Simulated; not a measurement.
Input

```
crystal:
  periodic: [false, false, false]
  atoms:
    - {symbol: Si, position_ang: [-0.581251, 0.536846, 0.227444]}
    - {symbol: C, position_ang: [0.475637, -1.328062, 0.810755]}
    - {symbol: C, position_ang: [1.408840, -0.631861, 0.074464]}
    - {symbol: H, position_ang: [0.864523, 0.957931, -0.361522]}
    - {symbol: H, position_ang: [-0.253023, 1.270367, 1.486522]}
    - {symbol: H, position_ang: [-1.847894, -0.222792, 0.583146]}
    - {symbol: N, position_ang: [-1.238364, 1.113718, -1.245442]}
    - {symbol: H, position_ang: [0.489484, -1.301042, 1.891817]}
    - {symbol: H, position_ang: [-0.150538, -2.071732, 0.336664]}
    - {symbol: H, position_ang: [1.569059, -0.852161, -0.974436]}
    - {symbol: H, position_ang: [2.211939, -0.093433, 0.564050]}
    - {symbol: H, position_ang: [-0.756780, 1.716854, -1.892173]}
    - {symbol: H, position_ang: [-2.191630, 0.905267, -1.501589]}
basis:
  gaussian: {orbitals: def2-TZVPP}
hamiltonian: {xc: pbe0, dispersion: d4}
output: {orbitals: {seedname: orbitals}}
```

Command:

```sh
dft run in.yaml --threads 4 --pin off --events-out ev --progress --plain --max-ram 9574MiB
```

A transition-state structure; geometry: PBE0-D4/def2-TZVP.

Theory: RKS PBE0-D4/def2-TZVPP.

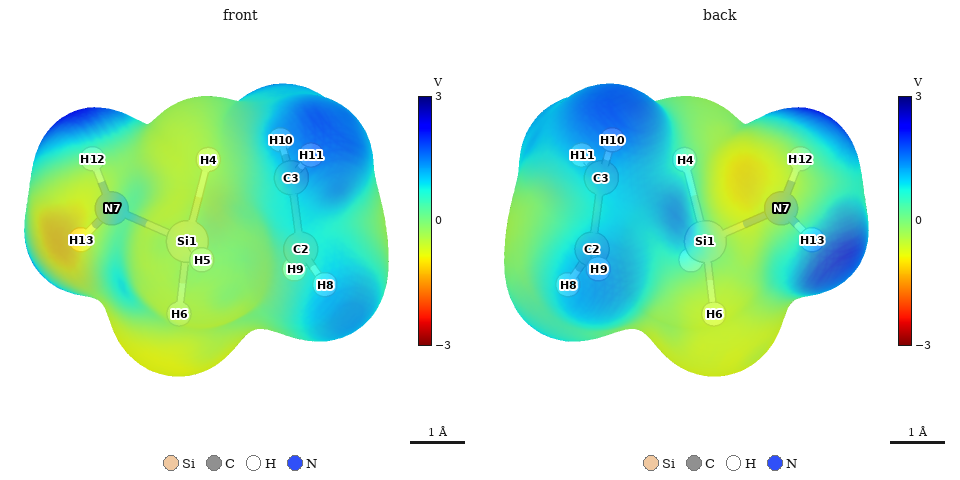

H$_{5}$NSi···C$_{2}$H$_{4}$. The molecular electrostatic potential painted on the density surface at 0.004 e/bohr³, seen from the front and from behind; the colour scale runs from red (negative) to blue (positive).

Question: Which sites attract a positive test charge, and which a negative one?

Answer: A positive charge is drawn to the negative regions and a negative charge to the positive ones. The most negative region (about −1.1 V) lies over N7, the most positive (about +2.0 V) over H12 and H13. N7 is a likely acceptor of a hydrogen bond.

Cost: the PBE0-D4/def2-TZVPP run behind this (13 atoms in its input) took 2.9 s (wall time) on 4 threads of Arm Neoverse V1. The host was shared, so the time is rough. The program was a development build.
